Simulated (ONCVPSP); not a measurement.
Pseudopotential generation for Ge

System: germanium (Ge, Z = 32), core [Ne] 3s2, reference valence 3p6 3d10 4s2 4p2, valence charge 20.
Method: ONCV potential, PBE, scalar-relativistic, made with ONCVPSP 4.0.1.

## Key numbers

- outcome: generated, with a ghost state
- cutoffs needed: 113 Ha and 199 Ha (the cutoffs at which the residual kinetic energy of the hardest occupied pseudo-wave falls to 1 and 0.1 mHa per electron)
- ghost test: GHOST(-) flagged for s at -200.5 eV; no localised positive-energy state flagged
- largest excitation error: -32 meV (all-electron minus pseudo) for 3p6 3d10 4s0 4p4, out of 4 test configurations
- rms error of d²Exc/dni dnj: 2.55 mHa without and 1.21 mHa with the model core
- range over which the phases arctan(r R′/R) at the test radius agree within 0.05 rad (a looser test near the poles than one of phase shifts): s: up to about 3.9 Ha; p: over the whole range computed; d: up to about 0.6 Ha; f: not judged, local potential alone
- hardware: 1 CPU thread, shared host
- wall time: 4.7 s

## Notes

The potential has a bound ghost state, so it can't be used as it stands.

## Input file
```
# ATOM AND REFERENCE CONFIGURATION
# atsym  z   nc   nv     iexc    psfile
  Ge 32.00    4    4        4      upf
#
#   n    l    f
    1    0    2.00
    2    0    2.00
    2    1    6.00
    3    0    2.00
    3    1    6.00
    3    2   10.00
    4    0    2.00
    4    1    2.00
#
# PSEUDOPOTENTIAL AND OPTIMIZATION
# lmax
    2
#
#   l,   rc,      ep,       ncon, nbas, qcut
    0    1.80    0.00    3    6    4.10
    1    0.85    0.00    5   10   19.40
    2    1.25    0.00    4    9    9.80
#
# LOCAL POTENTIAL
# lloc, lpopt,  rc(5),   dvloc0
    4    5    0.75    0.00
#
# VANDERBILT-KLEINMAN-BYLANDER PROJECTORs
# l, nproj, debl
    0    2    0.90
    1    2    1.20
    2    1    3.50
#
# MODEL CORE CHARGE
# icmod, fcfact, rcfact
    3    4.75    1.40
#
# LOG DERIVATIVE ANALYSIS
# epsh1, epsh2, depsh
   -6.00    5.00    0.04
#
# OUTPUT GRID
# rlmax, drl
    6.00    0.01
#
# TEST CONFIGURATIONS
# ncnf
    4
# nvcnf
#   n    l    f
    4
    3    1    6.00
    3    2   10.00
    4    0    2.00
    4    1    1.00
#
    4
    3    1    6.00
    3    2   10.00
    4    0    2.00
    4    1    0.00
#
    4
    3    1    6.00
    3    2   10.00
    4    0    1.00
    4    1    0.00
#
    4
    3    1    6.00
    3    2   10.00
    4    0    0.00
    4    1    4.00
#
```

Run as:
```bash
oncvpsp.x < Ge.dat > Ge.out
```

## Log (extracts)
```
ONCVPSP  (Optimized Norm-Conservinng Vanderbilt PSeudopotential)
scalar-relativistic version 4.0.1

#   n    l    f        energy (Ha)
    1    0    2.00    -4.0281571E+02
    2    0    2.00    -5.0412488E+01
    2    1    6.00    -4.4051811E+01
    3    0    2.00    -6.1919266E+00
    3    1    6.00    -4.2489733E+00
    3    2   10.00    -1.0771536E+00
    4    0    2.00    -4.3112376E-01
    4    1    2.00    -1.4315416E-01

Reference configufation results
  iterations    25
  all-electron total energy (Ha)   -2.09883316D+03

Begin loop to  construct optimized pseudo wave functions
and semi-local pseudopoentials for all angular momenta

   Wellstate for l =  0  n =  5
     eigenvalue =   0.4689
     asymptotic potential =   0.9689
     half-point radius =  4.3200

Calculating optimized projector #   1

 for l=   0

    Fraction of norm inside rc  0.393893
    Optimizing pswf for qcut=   4.10 a_B^-1,  ecut=   8.40 Ha
    Residual kinetic energy error=  4.87D-04 Ha

    Energy error per electron        Cutoff
         Ha          eV             Ha
         0.01000     0.27211        5.17
         0.00100     0.02721        7.63
         0.00010     0.00272       22.68
         0.00001     0.00027       41.47

Calculating optimized projector #   2

 for l=   0

    Fraction of norm inside rc  0.161060
    Optimizing pswf for qcut=   4.10 a_B^-1,  ecut=   8.40 Ha
    Residual kinetic energy error=  6.07D-04 Ha

    Energy error per electron        Cutoff
         Ha          eV             Ha
         0.01000     0.27211        5.42
         0.00100     0.02721        7.90
         0.00010     0.00272       15.42
         0.00001     0.00027       41.06

Calculating optimized projector #   1

 for l=   1

    Fraction of norm inside rc  0.804851
    Optimizing pswf for qcut=  19.39 a_B^-1,  ecut= 188.05 Ha
    Residual kinetic energy error=  1.73D-07 Ha

    Energy error per electron        Cutoff
         Ha          eV             Ha
         0.01000     0.27211       63.66
         0.00100     0.02721      113.32
         0.00010     0.00272      139.65
         0.00001     0.00027      159.31

Calculating optimized projector #   2

 for l=   1

    Fraction of norm inside rc  0.020282
    Optimizing pswf for qcut=  19.39 a_B^-1,  ecut= 188.05 Ha
    Residual kinetic energy error=  1.11D-08 Ha

    Energy error per electron        Cutoff
         Ha          eV             Ha
         0.01000     0.27211       30.97
         0.00100     0.02721       45.19
         0.00010     0.00272      107.79
         0.00001     0.00027      137.00

Calculating optimized projector #   1

 for l=   2

    Fraction of norm inside rc  0.901426
    Optimizing pswf for qcut=   9.81 a_B^-1,  ecut=  48.11 Ha
    Residual kinetic energy error=  3.18D-03 Ha

    Energy error per electron        Cutoff
         Ha          eV             Ha
         0.01000     0.27211       43.91
         0.00100     0.02721       96.47
         0.00010     0.00272      198.55
         0.00001     0.00027      266.14

Construct Vanderbilt / Kleinmman-Bylander projectors

B matrix Hermiticity error, ll=   0
   1   2    5.0084E-05

  Orthonormal projector coefficients  1.1392E+01  7.2715E-01

B matrix Hermiticity error, ll=   1
   1   2    5.0564E-04

  Orthonormal projector coefficients  1.0048E+01  4.2943E-01

Model core correction analysis
  based on d2Exc/dn_idn_j

d2excae - all-electron derivatives

   -4.229307D-02   -3.426793D-02   -3.107600D-03   -1.380043D-03
   -3.426811D-02   -3.327379D-02   -5.844769D-03   -2.590945D-03
   -3.107385D-03   -5.844301D-03   -3.187473D-02   -2.444178D-02
   -1.380006D-03   -2.590760D-03   -2.444037D-02   -2.623767D-02

d2excps - pseudofunction derivatives with no core correction

   -5.135021D-02   -3.665746D-02   -2.581494D-03   -1.868578D-03
   -3.665769D-02   -3.636649D-02   -5.899943D-03   -2.468716D-03
   -2.581274D-03   -5.899451D-03   -3.171208D-02   -2.435772D-02
   -1.868603D-03   -2.468525D-03   -2.435641D-02   -2.626854D-02

rms 2nd derivative error    2.551043E-03

rmatch, rhocmatch    0.3428   70.9326

Teter function model core charge with specified parameters

d2excps - pseudofunction derivatives with core correction

   -4.558443D-02   -3.550769D-02   -2.550712D-03   -1.594155D-03
   -3.550779D-02   -3.624628D-02   -5.899324D-03   -2.409377D-03
   -2.550489D-03   -5.898834D-03   -3.171202D-02   -2.435602D-02
   -1.594138D-03   -2.409186D-03   -2.435471D-02   -2.625566D-02

rms 2nd derivative error    1.213669E-03

Pseudoatom total energy -219.320845

Diagnostic tests using Vanderbilt-Kleinman-Bylander pseudopotentials
  1 or more projectors used as specified by nproj input data

   l    rcore       rmatch      e in        delta e   norm test  slope test

   0   1.8083582   1.8632638  -0.4311238   0.0000220   1.0000449   1.0004437
   0   1.8083582   1.8632638   0.4688762   0.0000604   1.0001366   1.0001366

   1   0.8510183   0.8768570  -4.2489733   0.0001160   1.0002493   1.0003354
   1   0.8510183   0.8768570  -0.1431542   0.0000257   1.0005681   1.0001994

   2   1.2554737   1.2935926  -1.0771536  -0.0000094   0.9999896   1.0000090

 Testing for bound ghosts
   n   l    E NL Schr. Eq   E Basis Diag.   E Cutoff

       0                       -7.367133     38.25  WARNING - GHOST(-)
   1   0       -0.431102       -0.427190     38.25

   2   1       -4.248857       -4.248496    690.96
   3   1       -0.143128        0.641289    690.96

   3   2       -1.077163       -1.076825    219.14

 Testing for highly-localized positive-energy ghosts
       l    <radius>/rc     E Basis Diag.   E Cutoff

Test configuration 0

   n   l     f        eae           eps        diff
   1   0  2.0000 -402.81570560
   2   0  2.0000  -50.41248757
   2   1  6.0000  -44.05181077
   3   0  2.0000   -6.19192659
   3   1  6.0000   -4.24897334   -4.24885735    1.16D-04
   3   2 10.0000   -1.07715362   -1.07716302   -9.40D-06
   4   0  2.0000   -0.43112376   -0.43110175    2.20D-05
   4   1  2.0000   -0.14315416   -0.14312844    2.57D-05

    Total energies and differences
      AE_ref= -2.09883316D+03  AE_tst= -2.09883316D+03  dif=  0.00D+00
      PS_ref= -2.19320845D+02  PS_tst= -2.19320845D+02  dif= -1.42D-13
      PSP excitation error=  1.42D-13

Test configuration 1

   n   l     f        eae           eps        diff
   1   0  2.0000 -403.15060002
   2   0  2.0000  -50.74465659
   2   1  6.0000  -44.38432619
   3   0  2.0000   -6.52362329
   3   1  6.0000   -4.58069972   -4.58208458   -1.38D-03
   3   2 10.0000   -1.40818962   -1.40892001   -7.30D-04
   4   0  2.0000   -0.72980429   -0.72967273    1.32D-04
   4   1  1.0000   -0.41315242   -0.41312254    2.99D-05

    Total energies and differences
      AE_ref= -2.09883316D+03  AE_tst= -2.09855959D+03  dif=  2.74D-01
      PS_ref= -2.19320845D+02  PS_tst= -2.19047267D+02  dif=  2.74D-01
      PSP excitation error= -7.53D-06

Test configuration 2

   n   l     f        eae           eps        diff
   1   0  2.0000 -403.55957955
   2   0  2.0000  -51.14734444
   2   1  6.0000  -44.78776752
   3   0  2.0000   -6.92516083
   3   1  6.0000   -4.98220147   -4.98607581   -3.87D-03
   3   2 10.0000   -1.80786425   -1.80985751   -1.99D-03
   4   0  2.0000   -1.07491036   -1.07457353    3.37D-04

    Total energies and differences
      AE_ref= -2.09883316D+03  AE_tst= -2.09799220D+03  dif=  8.41D-01
      PS_ref= -2.19320845D+02  PS_tst= -2.18479846D+02  dif=  8.41D-01
      PSP excitation error= -4.58D-05

Test configuration 3

   n   l     f        eae           eps        diff
   1   0  2.0000 -404.08879965
   2   0  2.0000  -51.66384468
   2   1  6.0000  -45.30535013
   3   0  2.0000   -7.44173834
   3   1  6.0000   -5.49827965   -5.49817543    1.04D-04
   3   2 10.0000   -2.31871468   -2.31960571   -8.91D-04
   4   0  1.0000   -1.48670540   -1.48669584    9.56D-06

    Total energies and differences
      AE_ref= -2.09883316D+03  AE_tst= -2.09671363D+03  dif=  2.12D+00
      PS_ref= -2.19320845D+02  PS_tst= -2.17201326D+02  dif=  2.12D+00
      PSP excitation error=  3.76D-06

Test configuration 4

   n   l     f        eae           eps        diff
   1   0  2.0000 -402.94436209
   2   0  2.0000  -50.53585228
   2   1  6.0000  -44.17516320
   3   0  2.0000   -6.31937555
   3   1  6.0000   -4.37602391   -4.36510518    1.09D-02
   3   2 10.0000   -1.20052774   -1.19676274    3.77D-03
   4   1  4.0000   -0.19132028   -0.19128566    3.46D-05

    Total energies and differences
      AE_ref= -2.09883316D+03  AE_tst= -2.09823798D+03  dif=  5.95D-01
      PS_ref= -2.19320845D+02  PS_tst= -2.18724478D+02  dif=  5.96D-01
      PSP excitation error= -1.19D-03
```

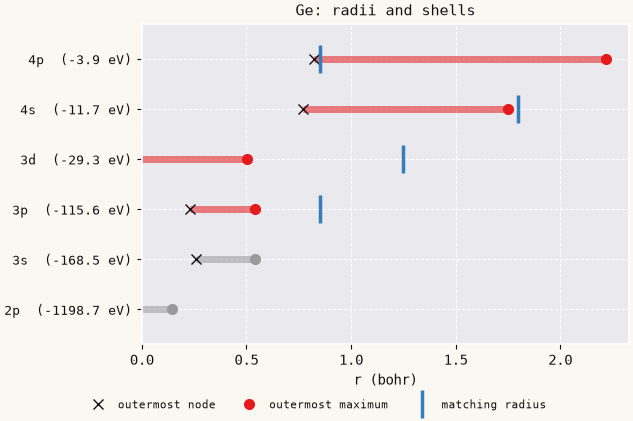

*Outer shells of the all-electron reference atom: each bar runs from the outermost node (or the nucleus) to the outermost maximum of u(r); the tick is the radius chosen for the pseudo-wave. Shells without a tick have no pseudo-wave of their own. Levels, nodes and maxima are from ld1.x, scalar-relativistic.*

- Radii against the shells: 3p: 0.85 bohr, outside the maximum; 3d: 1.25 bohr, outside the maximum; 4s: 1.80 bohr, outside the maximum; 4p: 0.85 bohr, between node and maximum.

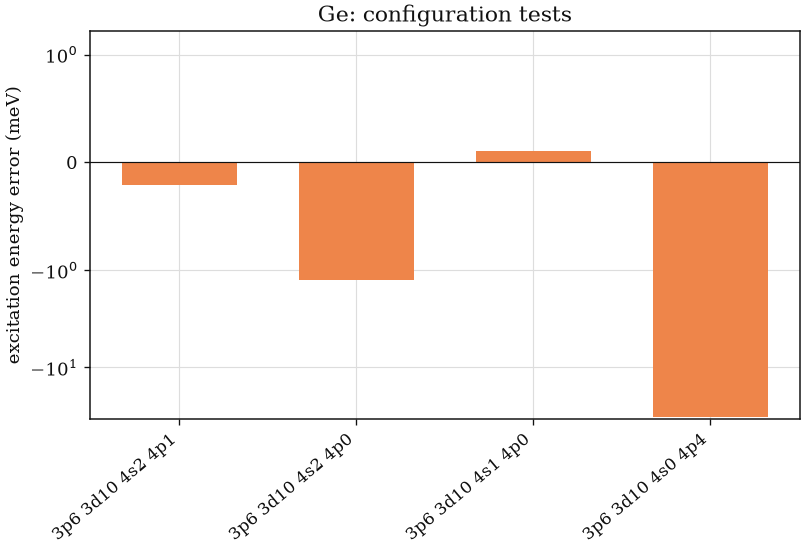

*Errors, all-electron minus pseudo, of the energies of valence configurations relative to the unpolarised reference 3p6 3d10 4s2 4p2.*

- Worst configuration: 3p6 3d10 4s0 4p4 (neutral): the error is -32 meV on an all-electron energy of +16.20 eV relative to the reference, or 0.2 %.
- Configurations within 10 meV and within 50 meV: 3 and 4 of 4.
- Errors in meV: 3p6 3d10 4s2 4p1: -0.2; 3p6 3d10 4s2 4p0: -1.2; 3p6 3d10 4s1 4p0: +0.1; 3p6 3d10 4s0 4p4: -32. The potential isn't sound: its ghost test gives GHOST(-) flagged for s at -200.5 eV; no localised positive-energy state flagged.

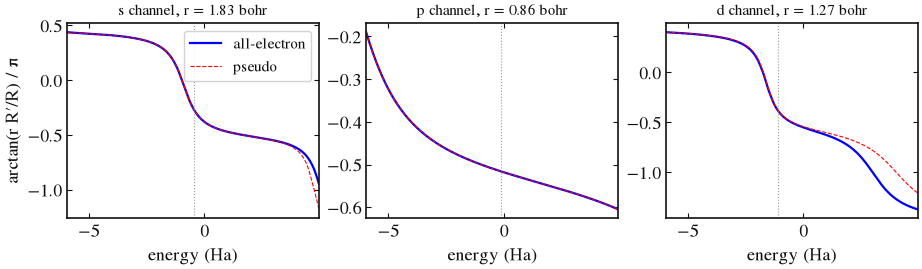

*Unwrapped phase arctan(r R′/R) in units of π against energy, all-electron (solid) and pseudo (dashed); the pseudo phase is matched to the all-electron one at the reference energy. Here R(r) is the radial function. The dotted line marks the reference energy of the channel. Not drawn: f: not judged.*

- Ghost states: the plot shows none: the two phases stay within 0.91 rad of each other in all channels drawn. The separate test gives: GHOST(-) flagged for s at -200.5 eV; no localised positive-energy state flagged. The bound ghosts lie below the range of the plot.
- Poles, where the radial function vanishes at the test radius: s: all-electron at 1.6 Ha, pseudo at 1.6 Ha; p: all-electron at -1.0 Ha, pseudo at -1.0 Ha; d: all-electron at -0.5 Ha, pseudo at -0.5 Ha.

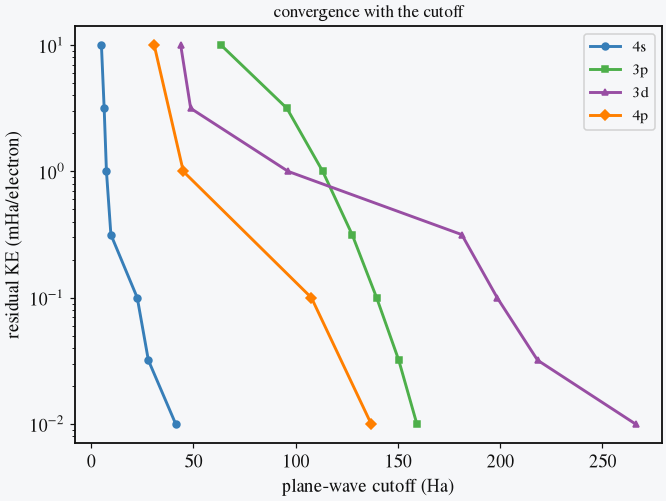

*Residual kinetic energy of the pseudo-waves (the first of each channel, and further valence shells) beyond the plane-wave cutoff, as the generator prints it.*

- Hardest wave at 1 mHa per electron: 3p, with rc = 0.85 bohr and qcut = 19.4 1/bohr. The optimisation minimises, but can't always remove, the kinetic energy above qcut²/2 = 188.2 Ha, and a larger rc would as a rule soften the wave at some cost in transferability.
- Cutoffs for the occupied states: 113 Ha for 1 mHa and 199 Ha for 0.1 mHa per electron. The first is set by 3p.
- Cutoffs for 1 mHa per electron: 3p: 113 Ha; 3d: 96 Ha; 4p: 45 Ha; 4s: 7.6 Ha.
